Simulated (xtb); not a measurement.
## Property calculation, with input and output: AlCl₃

AlCl₃, set up with GFN1-xTB, ALPB solvent dmf (xtb 6.7.1).

The geometry comes from this level: GFN2-xTB.

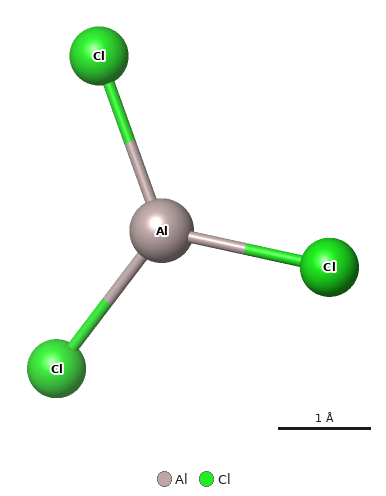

**Figure 1.** The input geometry (ball-and-stick view, seen at a tilt). Sticks mark near contacts.

## Input file (mol.json)
```
{
 "schema_name": "qcschema_molecule",
 "schema_version": 2,
 "symbols": [
  "Al",
  "Cl",
  "Cl",
  "Cl"
 ],
 "geometry": [
  -0.00017008,
  -0.00024566,
  0.00049133,
  3.83535035,
  -0.05081474,
  0.02405621,
  -1.87319102,
  3.3471963,
  -0.03204976,
  -1.96198925,
  -3.29615479,
  0.00750221
 ],
 "molecular_charge": 0,
 "molecular_multiplicity": 1
}
```

Hardware: 1 thread of Arm Neoverse N1, 24 GiB of memory available, shared host.

Launched with:
```bash
xtb mol.json --gfn 1 --lmo --alpb dmf | tee xtb.out
```

## Output
```
* xtb version 6.7.1
########################################################################
[ERROR] Program stopped due to fatal error
-2- reading geometry input 'mol.json' failed
-1- JSON support not enabled
########################################################################
```

## Standard error
```
ERROR STOP
Error termination. Backtrace:
abnormal termination of xtb
```

## What the run reported

| quantity | value |
| --- | --- |
| outcome | refused by the program |

## Diagnosis

The program refused the input.

Run time: the xtb run behind this (4 atoms in its input) lasted 0.02 s of wall time on one thread of Arm Neoverse N1. The machine was shared with other jobs, which can slow a run.
